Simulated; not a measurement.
**Molecular dynamics of GaH3Se (part 2 of 3)**

The same run, continued: GaH3Se; UKS revPBE/def2-mTZVP. It belongs to a series of runs on one base structure; here: dynamics from the highest image of the converged band.

Geometry of the input (Å):
```
Ga -0.8331  -1.0756  0.0059
Se 0.1645  1.5457  -0.2866
H  -0.1954  -1.4825  1.4223
H  -0.5900  -0.0520  -1.2617
H  1.5039  0.9908  0.0787
```

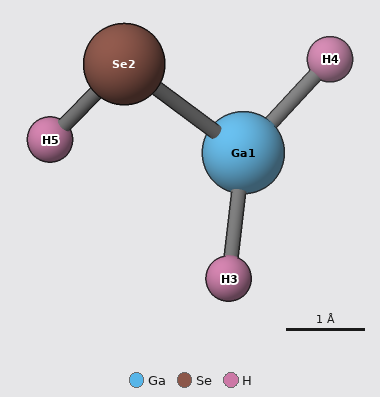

**Figure 1.** The geometry at step 157 of the log (ball-and-stick view, seen at a tilt; atoms are numbered from 1 in the order of the input).

## What the program printed, continued
```
md step   109: t =    54.50 fs  T =  3605.3 K  F+E_penalty+E_count = -117767.00342990 eV  E_kin = 1.398059 eV  conserved = -117765.60537068 eV  (31 SCF iters)
md step   110: t =    55.00 fs  T =  3710.1 K  F+E_penalty+E_count = -117767.04409403 eV  E_kin = 1.438708 eV  conserved = -117765.60538612 eV  (31 SCF iters)
md step   111: t =    55.50 fs  T =  3793.7 K  F+E_penalty+E_count = -117767.07651912 eV  E_kin = 1.471137 eV  conserved = -117765.60538211 eV  (31 SCF iters)
md step   112: t =    56.00 fs  T =  3856.5 K  F+E_penalty+E_count = -117767.10083095 eV  E_kin = 1.495469 eV  conserved = -117765.60536197 eV  (30 SCF iters)
md step   113: t =    56.50 fs  T =  3899.3 K  F+E_penalty+E_count = -117767.11740924 eV  E_kin = 1.512079 eV  conserved = -117765.60533017 eV  (31 SCF iters)
md step   114: t =    57.00 fs  T =  3923.7 K  F+E_penalty+E_count = -117767.12681987 eV  E_kin = 1.521529 eV  conserved = -117765.60529084 eV  (31 SCF iters)
md step   115: t =    57.50 fs  T =  3931.4 K  F+E_penalty+E_count = -117767.12974834 eV  E_kin = 1.524501 eV  conserved = -117765.60524722 eV  (31 SCF iters)
md step   116: t =    58.00 fs  T =  3924.2 K  F+E_penalty+E_count = -117767.12694122 eV  E_kin = 1.521739 eV  conserved = -117765.60520257 eV  (32 SCF iters)
md step   117: t =    58.50 fs  T =  3904.3 K  F+E_penalty+E_count = -117767.11915304 eV  E_kin = 1.513994 eV  conserved = -117765.60515941 eV  (32 SCF iters)
md step   118: t =    59.00 fs  T =  3873.3 K  F+E_penalty+E_count = -117767.10710234 eV  E_kin = 1.501982 eV  conserved = -117765.60512017 eV  (32 SCF iters)
md step   119: t =    59.50 fs  T =  3833.0 K  F+E_penalty+E_count = -117767.09143526 eV  E_kin = 1.486349 eV  conserved = -117765.60508626 eV  (31 SCF iters)
md step   120: t =    60.00 fs  T =  3784.7 K  F+E_penalty+E_count = -117767.07270099 eV  E_kin = 1.467642 eV  conserved = -117765.60505853 eV  (31 SCF iters)
md step   121: t =    60.50 fs  T =  3729.7 K  F+E_penalty+E_count = -117767.05133666 eV  E_kin = 1.446299 eV  conserved = -117765.60503722 eV  (31 SCF iters)
md step   122: t =    61.00 fs  T =  3668.7 K  F+E_penalty+E_count = -117767.02766135 eV  E_kin = 1.422640 eV  conserved = -117765.60502185 eV  (31 SCF iters)
md step   123: t =    61.50 fs  T =  3602.2 K  F+E_penalty+E_count = -117767.00187928 eV  E_kin = 1.396867 eV  conserved = -117765.60501184 eV  (31 SCF iters)
md step   124: t =    62.00 fs  T =  3530.6 K  F+E_penalty+E_count = -117766.97408856 eV  E_kin = 1.369082 eV  conserved = -117765.60500652 eV  (31 SCF iters)
md step   125: t =    62.50 fs  T =  3453.7 K  F+E_penalty+E_count = -117766.94429360 eV  E_kin = 1.339289 eV  conserved = -117765.60500497 eV  (32 SCF iters)
md step   126: t =    63.00 fs  T =  3371.5 K  F+E_penalty+E_count = -117766.91242217 eV  E_kin = 1.307416 eV  conserved = -117765.60500597 eV  (31 SCF iters)
md step   127: t =    63.50 fs  T =  3283.7 K  F+E_penalty+E_count = -117766.87834980 eV  E_kin = 1.273343 eV  conserved = -117765.60500729 eV  (31 SCF iters)
md step   128: t =    64.00 fs  T =  3189.8 K  F+E_penalty+E_count = -117766.84193723 eV  E_kin = 1.236931 eV  conserved = -117765.60500613 eV  (31 SCF iters)
md step   129: t =    64.50 fs  T =  3089.6 K  F+E_penalty+E_count = -117766.80308087 eV  E_kin = 1.198082 eV  conserved = -117765.60499883 eV  (31 SCF iters)
md step   130: t =    65.00 fs  T =  2983.1 K  F+E_penalty+E_count = -117766.76177647 eV  E_kin = 1.156795 eV  conserved = -117765.60498104 eV  (31 SCF iters)
md step   131: t =    65.50 fs  T =  2870.8 K  F+E_penalty+E_count = -117766.71819367 eV  E_kin = 1.113246 eV  conserved = -117765.60494761 eV  (31 SCF iters)
md step   132: t =    66.00 fs  T =  2753.8 K  F+E_penalty+E_count = -117766.67275785 eV  E_kin = 1.067864 eV  conserved = -117765.60489426 eV  (31 SCF iters)
md step   133: t =    66.50 fs  T =  2634.0 K  F+E_penalty+E_count = -117766.62622449 eV  E_kin = 1.021407 eV  conserved = -117765.60481752 eV  (31 SCF iters)
md step   134: t =    67.00 fs  T =  2514.3 K  F+E_penalty+E_count = -117766.57972908 eV  E_kin = 0.975012 eV  conserved = -117765.60471732 eV  (31 SCF iters)
md step   135: t =    67.50 fs  T =  2398.7 K  F+E_penalty+E_count = -117766.53478314 eV  E_kin = 0.930185 eV  conserved = -117765.60459863 eV  (31 SCF iters)
md step   136: t =    68.00 fs  T =  2291.8 K  F+E_penalty+E_count = -117766.49319471 eV  E_kin = 0.888723 eV  conserved = -117765.60447148 eV  (31 SCF iters)
md step   137: t =    68.50 fs  T =  2198.6 K  F+E_penalty+E_count = -117766.45690812 eV  E_kin = 0.852557 eV  conserved = -117765.60435089 eV  (31 SCF iters)
md step   138: t =    69.00 fs  T =  2123.7 K  F+E_penalty+E_count = -117766.42777397 eV  E_kin = 0.823521 eV  conserved = -117765.60425318 eV  (32 SCF iters)
md step   139: t =    69.50 fs  T =  2071.0 K  F+E_penalty+E_count = -117766.40729200 eV  E_kin = 0.803098 eV  conserved = -117765.60419365 eV  (32 SCF iters)
md step   140: t =    70.00 fs  T =  2042.9 K  F+E_penalty+E_count = -117766.39637964 eV  E_kin = 0.792198 eV  conserved = -117765.60418175 eV  (31 SCF iters)
md step   141: t =    70.50 fs  T =  2039.8 K  F+E_penalty+E_count = -117766.39522787 eV  E_kin = 0.791009 eV  conserved = -117765.60421875 eV  (32 SCF iters)
md step   142: t =    71.00 fs  T =  2060.4 K  F+E_penalty+E_count = -117766.40328249 eV  E_kin = 0.798985 eV  conserved = -117765.60429732 eV  (31 SCF iters)
md step   143: t =    71.50 fs  T =  2101.6 K  F+E_penalty+E_count = -117766.41935619 eV  E_kin = 0.814953 eV  conserved = -117765.60440337 eV  (31 SCF iters)
md step   144: t =    72.00 fs  T =  2159.3 K  F+E_penalty+E_count = -117766.44184134 eV  E_kin = 0.837321 eV  conserved = -117765.60452022 eV  (32 SCF iters)
md step   145: t =    72.50 fs  T =  2228.9 K  F+E_penalty+E_count = -117766.46896750 eV  E_kin = 0.864335 eV  conserved = -117765.60463236 eV  (31 SCF iters)
md step   146: t =    73.00 fs  T =  2306.2 K  F+E_penalty+E_count = -117766.49904412 eV  E_kin = 0.894316 eV  conserved = -117765.60472785 eV  (31 SCF iters)
md step   147: t =    73.50 fs  T =  2387.6 K  F+E_penalty+E_count = -117766.53064559 eV  E_kin = 0.925845 eV  conserved = -117765.60480046 eV  (31 SCF iters)
md step   148: t =    74.00 fs  T =  2470.1 K  F+E_penalty+E_count = -117766.56271272 eV  E_kin = 0.957864 eV  conserved = -117765.60484908 eV  (29 SCF iters)
md step   149: t =    74.50 fs  T =  2552.2 K  F+E_penalty+E_count = -117766.59457461 eV  E_kin = 0.989698 eV  conserved = -117765.60487632 eV  (31 SCF iters)
md step   150: t =    75.00 fs  T =  2633.0 K  F+E_penalty+E_count = -117766.62591034 eV  E_kin = 1.021023 eV  conserved = -117765.60488728 eV  (31 SCF iters)
md step   151: t =    75.50 fs  T =  2712.3 K  F+E_penalty+E_count = -117766.65667411 eV  E_kin = 1.051787 eV  conserved = -117765.60488727 eV  (31 SCF iters)
md step   152: t =    76.00 fs  T =  2790.6 K  F+E_penalty+E_count = -117766.68700832 eV  E_kin = 1.082127 eV  conserved = -117765.60488147 eV  (31 SCF iters)
md step   153: t =    76.50 fs  T =  2868.3 K  F+E_penalty+E_count = -117766.71715821 eV  E_kin = 1.112284 eV  conserved = -117765.60487435 eV  (30 SCF iters)
md step   154: t =    77.00 fs  T =  2946.3 K  F+E_penalty+E_count = -117766.74739879 eV  E_kin = 1.142530 eV  conserved = -117765.60486911 eV  (31 SCF iters)
md step   155: t =    77.50 fs  T =  3025.2 K  F+E_penalty+E_count = -117766.77797868 eV  E_kin = 1.173111 eV  conserved = -117765.60486788 eV  (31 SCF iters)
md step   156: t =    78.00 fs  T =  3105.4 K  F+E_penalty+E_count = -117766.80908009 eV  E_kin = 1.204208 eV  conserved = -117765.60487188 eV  (31 SCF iters)
md step   157: t =    78.50 fs  T =  3187.1 K  F+E_penalty+E_count = -117766.84079251 eV  E_kin = 1.235910 eV  conserved = -117765.60488233 eV  (31 SCF iters)
md step   158: t =    79.00 fs  T =  3270.4 K  F+E_penalty+E_count = -117766.87309264 eV  E_kin = 1.268193 eV  conserved = -117765.60489978 eV  (31 SCF iters)
md step   159: t =    79.50 fs  T =  3354.8 K  F+E_penalty+E_count = -117766.90583083 eV  E_kin = 1.300906 eV  conserved = -117765.60492473 eV  (30 SCF iters)
md step   160: t =    80.00 fs  T =  3439.5 K  F+E_penalty+E_count = -117766.93872135 eV  E_kin = 1.333764 eV  conserved = -117765.60495754 eV  (31 SCF iters)
md step   161: t =    80.50 fs  T =  3523.5 K  F+E_penalty+E_count = -117766.97133633 eV  E_kin = 1.366338 eV  conserved = -117765.60499834 eV  (30 SCF iters)
md step   162: t =    81.00 fs  T =  3605.3 K  F+E_penalty+E_count = -117767.00310320 eV  E_kin = 1.398056 eV  conserved = -117765.60504703 eV  (31 SCF iters)
md step   163: t =    81.50 fs  T =  3683.0 K  F+E_penalty+E_count = -117767.03330782 eV  E_kin = 1.428205 eV  conserved = -117765.60510267 eV  (30 SCF iters)
md step   164: t =    82.00 fs  T =  3754.6 K  F+E_penalty+E_count = -117767.06110670 eV  E_kin = 1.455942 eV  conserved = -117765.60516441 eV  (30 SCF iters)
md step   165: t =    82.50 fs  T =  3817.4 K  F+E_penalty+E_count = -117767.08554234 eV  E_kin = 1.480311 eV  conserved = -117765.60523103 eV  (30 SCF iters)
md step   166: t =    83.00 fs  T =  3868.9 K  F+E_penalty+E_count = -117767.10556422 eV  E_kin = 1.500264 eV  conserved = -117765.60530066 eV  (30 SCF iters)
md step   167: t =    83.50 fs  T =  3906.1 K  F+E_penalty+E_count = -117767.12006240 eV  E_kin = 1.514693 eV  conserved = -117765.60536983 eV  (28 SCF iters)
md step   168: t =    84.00 fs  T =  3926.2 K  F+E_penalty+E_count = -117767.12791938 eV  E_kin = 1.522485 eV  conserved = -117765.60543460 eV  (30 SCF iters)
md step   169: t =    84.50 fs  T =  3926.4 K  F+E_penalty+E_count = -117767.12807267 eV  E_kin = 1.522582 eV  conserved = -117765.60549056 eV  (30 SCF iters)
md step   170: t =    85.00 fs  T =  3904.4 K  F+E_penalty+E_count = -117767.11958674 eV  E_kin = 1.514054 eV  conserved = -117765.60553277 eV  (30 SCF iters)
md step   171: t =    85.50 fs  T =  3858.3 K  F+E_penalty+E_count = -117767.10173424 eV  E_kin = 1.496179 eV  conserved = -117765.60555560 eV  (30 SCF iters)
md step   172: t =    86.00 fs  T =  3787.0 K  F+E_penalty+E_count = -117767.07408423 eV  E_kin = 1.468531 eV  conserved = -117765.60555349 eV  (30 SCF iters)
md step   173: t =    86.50 fs  T =  3690.4 K  F+E_penalty+E_count = -117767.03658852 eV  E_kin = 1.431067 eV  conserved = -117765.60552200 eV  (30 SCF iters)
md step   174: t =    87.00 fs  T =  3569.5 K  F+E_penalty+E_count = -117766.98965194 eV  E_kin = 1.384193 eV  conserved = -117765.60545866 eV  (30 SCF iters)
md step   175: t =    87.50 fs  T =  3426.7 K  F+E_penalty+E_count = -117766.93417492 eV  E_kin = 1.328812 eV  conserved = -117765.60536270 eV  (30 SCF iters)
md step   176: t =    88.00 fs  T =  3265.6 K  F+E_penalty+E_count = -117766.87156587 eV  E_kin = 1.266330 eV  conserved = -117765.60523584 eV  (30 SCF iters)
md step   177: t =    88.50 fs  T =  3091.0 K  F+E_penalty+E_count = -117766.80371264 eV  E_kin = 1.198629 eV  conserved = -117765.60508359 eV  (30 SCF iters)
md step   178: t =    89.00 fs  T =  2908.8 K  F+E_penalty+E_count = -117766.73289963 eV  E_kin = 1.127985 eV  conserved = -117765.60491469 eV  (30 SCF iters)
md step   179: t =    89.50 fs  T =  2725.6 K  F+E_penalty+E_count = -117766.66167715 eV  E_kin = 1.056938 eV  conserved = -117765.60473913 eV  (30 SCF iters)
md step   180: t =    90.00 fs  T =  2548.2 K  F+E_penalty+E_count = -117766.59270464 eV  E_kin = 0.988136 eV  conserved = -117765.60456872 eV  (31 SCF iters)
md step   181: t =    90.50 fs  T =  2383.2 K  F+E_penalty+E_count = -117766.52857635 eV  E_kin = 0.924162 eV  conserved = -117765.60441443 eV  (30 SCF iters)
md step   182: t =    91.00 fs  T =  2236.7 K  F+E_penalty+E_count = -117766.47164912 eV  E_kin = 0.867363 eV  conserved = -117765.60428660 eV  (30 SCF iters)
md step   183: t =    91.50 fs  T =  2113.8 K  F+E_penalty+E_count = -117766.42388571 eV  E_kin = 0.819693 eV  conserved = -117765.60419290 eV  (30 SCF iters)
md step   184: t =    92.00 fs  T =  2018.2 K  F+E_penalty+E_count = -117766.38673829 eV  E_kin = 0.782601 eV  conserved = -117765.60413713 eV  (30 SCF iters)
md step   185: t =    92.50 fs  T =  1952.1 K  F+E_penalty+E_count = -117766.36108733 eV  E_kin = 0.756968 eV  conserved = -117765.60411967 eV  (30 SCF iters)
md step   186: t =    93.00 fs  T =  1916.3 K  F+E_penalty+E_count = -117766.34723201 eV  E_kin = 0.743094 eV  conserved = -117765.60413850 eV  (28 SCF iters)
md step   187: t =    93.50 fs  T =  1910.2 K  F+E_penalty+E_count = -117766.34492091 eV  E_kin = 0.740732 eV  conserved = -117765.60418933 eV  (30 SCF iters)
md step   188: t =    94.00 fs  T =  1931.9 K  F+E_penalty+E_count = -117766.35341869 eV  E_kin = 0.749153 eV  conserved = -117765.60426569 eV  (30 SCF iters)
md step   189: t =    94.50 fs  T =  1978.6 K  F+E_penalty+E_count = -117766.37160359 eV  E_kin = 0.767244 eV  conserved = -117765.60435990 eV  (30 SCF iters)
md step   190: t =    95.00 fs  T =  2046.6 K  F+E_penalty+E_count = -117766.39808193 eV  E_kin = 0.793618 eV  conserved = -117765.60446437 eV  (30 SCF iters)
md step   191: t =    95.50 fs  T =  2132.0 K  F+E_penalty+E_count = -117766.43130203 eV  E_kin = 0.826730 eV  conserved = -117765.60457248 eV  (30 SCF iters)
md step   192: t =    96.00 fs  T =  2230.6 K  F+E_penalty+E_count = -117766.46965604 eV  E_kin = 0.864978 eV  conserved = -117765.60467850 eV  (30 SCF iters)
md step   193: t =    96.50 fs  T =  2338.4 K  F+E_penalty+E_count = -117766.51156713 eV  E_kin = 0.906789 eV  conserved = -117765.60477771 eV  (30 SCF iters)
md step   194: t =    97.00 fs  T =  2451.6 K  F+E_penalty+E_count = -117766.55556068 eV  E_kin = 0.950694 eV  conserved = -117765.60486660 eV  (30 SCF iters)
md step   195: t =    97.50 fs  T =  2566.8 K  F+E_penalty+E_count = -117766.60031555 eV  E_kin = 0.995372 eV  conserved = -117765.60494328 eV  (30 SCF iters)
md step   196: t =    98.00 fs  T =  2681.1 K  F+E_penalty+E_count = -117766.64469196 eV  E_kin = 1.039685 eV  conserved = -117765.60500743 eV  (30 SCF iters)
md step   197: t =    98.50 fs  T =  2792.0 K  F+E_penalty+E_count = -117766.68773796 eV  E_kin = 1.082679 eV  conserved = -117765.60505938 eV  (30 SCF iters)
md step   198: t =    99.00 fs  T =  2897.5 K  F+E_penalty+E_count = -117766.72868209 eV  E_kin = 1.123582 eV  conserved = -117765.60510031 eV  (30 SCF iters)
md step   199: t =    99.50 fs  T =  2996.0 K  F+E_penalty+E_count = -117766.76691424 eV  E_kin = 1.161782 eV  conserved = -117765.60513225 eV  (30 SCF iters)
these checks for a lower state are left out or cut short: starts, cluster_reference, orbital_swaps, neighbouring_geometries, increment
877 factors; their error is unknown
mean field -117766.80195645 eV, -4327.8501466940 hartree, gradient 1.0e-5 eV, S^2 0.000000; 0 other end points of the search recorded, 0 dependent functions left out
the calculation of the forces begins
reference -117766.80200177 eV, -4327.8501483597 hartree; 34, 34 occupied and 47, 47 virtual orbitals, 877 factors
877 factors; their error is unknown
mean field evaluation 1568: about -117766.8020 eV, gradient 9.8e-5 eV
mean field -117766.80195645 eV, -4327.8501466940 hartree, gradient 1.6e-5 eV, S^2 0.000000; 1 other end points of the search recorded, 0 dependent functions left out
the calculation of the forces begins
reference -117766.80200177 eV, -4327.8501483597 hartree; 34, 34 occupied and 47, 47 virtual orbitals, 877 factors
md step   200: t =   100.00 fs  T =  3086.3 K  F+E_penalty+E_count = -117766.80195645 eV  E_kin = 1.196799 eV  conserved = -117765.60515723 eV  (28 SCF iters)
```

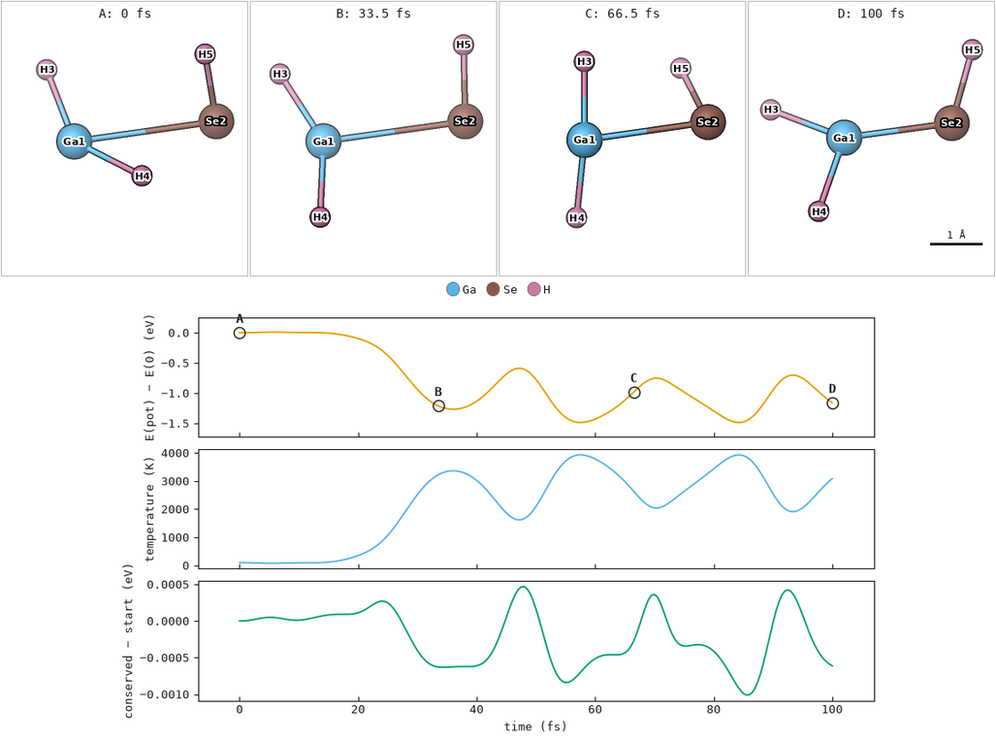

**Figure 2.** Frames of the molecular dynamics (ball-and-stick, seen at a tilt) above the curves, on which the letters mark them. The trajectory kept here has 201 frames over 100 fs. The temperature starts at 100 K, ranges from 75 to 3931 K and averages 2972 K over the second half. The potential energy ends 1.159 eV below its first value. The conserved quantity stays within 0.0015 eV. After an unweighted best fit of the last frame on the first, the root-mean-square displacement is 0.79 Å.

```
Total energy: -117766.80200177 eV, -4327.8501483597 hartree
Atom 0 at    -0.667720    -0.740232    -0.057003 Å, force    -2.396525    -4.806791     0.808020 eV/Å
Atom 1 at     0.044470     1.264094    -0.232875 Å, force     1.255272     3.624569    -0.909909 eV/Å
Atom 2 at    -0.992217    -1.896828     1.158468 Å, force     0.812241     0.946477    -0.548358 eV/Å
Atom 3 at    -1.647545    -1.283588    -1.276071 Å, force     0.501275     0.614780     0.257461 eV/Å
Atom 4 at     1.320845     1.500693     0.504186 Å, force    -0.172263    -0.379035     0.392786 eV/Å
Dipole moment:     0.309076     0.120983     0.103885 e Å
```

## Trajectory as extended XYZ (Å, eV, eV/Å), 37 of the 201 frames kept, from step=0 to step=200
```
5
Properties=species:S:1:pos:R:3:forces:R:3 step=0 time_fs=0.0 energy=-117765.64332 temperature=100.0
Ga   -0.8331   -1.0756    0.0059    0.0000   0.0000  -0.0001
Se    0.1645    1.5457   -0.2866    0.0001   0.0001   0.0000
H    -0.1954   -1.4825    1.4223    0.0000   0.0000   0.0000
H    -0.5900   -0.0520   -1.2617   -0.0001  -0.0001   0.0001
H     1.5039    0.9908    0.0787    0.0000   0.0001   0.0000
5
Properties=species:S:1:pos:R:3:forces:R:3 step=6 time_fs=3.0 energy=-117765.63754 temperature=85.2
Ga   -0.8344   -1.0784    0.0058   -0.0497   0.0099   0.0511
Se    0.1657    1.5477   -0.2869    0.0501  -0.0194   0.0478
H    -0.1769   -1.4490    1.4011    0.0635  -0.0821   0.1567
H    -0.6220   -0.0717   -1.2380   -0.0124   0.0719  -0.2497
H     1.5065    1.0099    0.1099   -0.0515   0.0197  -0.0059
5
Properties=species:S:1:pos:R:3:forces:R:3 step=11 time_fs=5.5 energy=-117765.63346 temperature=74.7
Ga   -0.8354   -1.0806    0.0058   -0.0356   0.0510   0.1101
Se    0.1668    1.5494   -0.2871    0.0348  -0.0361   0.0598
H    -0.1577   -1.4260    1.3926    0.0707  -0.1139   0.1721
H    -0.6494   -0.0839   -1.2332   -0.0200   0.0818  -0.3388
H     1.5056    1.0269    0.1355   -0.0499   0.0171  -0.0032
5
Properties=species:S:1:pos:R:3:forces:R:3 step=17 time_fs=8.5 energy=-117765.63839 temperature=87.3
Ga   -0.8368   -1.0833    0.0059    0.0649   0.2067   0.1362
Se    0.1681    1.5513   -0.2874   -0.0516  -0.0630   0.0430
H    -0.1298   -1.4071    1.3947    0.0056  -0.1055   0.0251
H    -0.6838   -0.0930   -1.2527   -0.0208  -0.0334  -0.2132
H     1.5011    1.0484    0.1662    0.0019  -0.0048   0.0090
5
Properties=species:S:1:pos:R:3:forces:R:3 step=22 time_fs=11.0 energy=-117765.64077 temperature=93.5
Ga   -0.8378   -1.0853    0.0060    0.1744   0.4074   0.0915
Se    0.1691    1.5529   -0.2875   -0.1161  -0.1103   0.0320
H    -0.1059   -1.3984    1.3985   -0.0703  -0.0900  -0.1331
H    -0.7139   -0.1026   -1.2831   -0.0220  -0.1935  -0.0062
H     1.4972    1.0662    0.1923    0.0340  -0.0136   0.0158
```

Time and hardware: the revPBE/def2-mTZVP dynamics run behind this (5 atoms in its input) took 4.4 min (wall time) on 2 threads of Arm Neoverse V2, with a peak memory of 0.16 GiB. Command: `dft run input.yaml --threads 2 --pin off --max-ram 3072MiB --backend cpu --events-out ev --progress --plain --runs-dir out`. The host was shared with other jobs. The program was a development build.
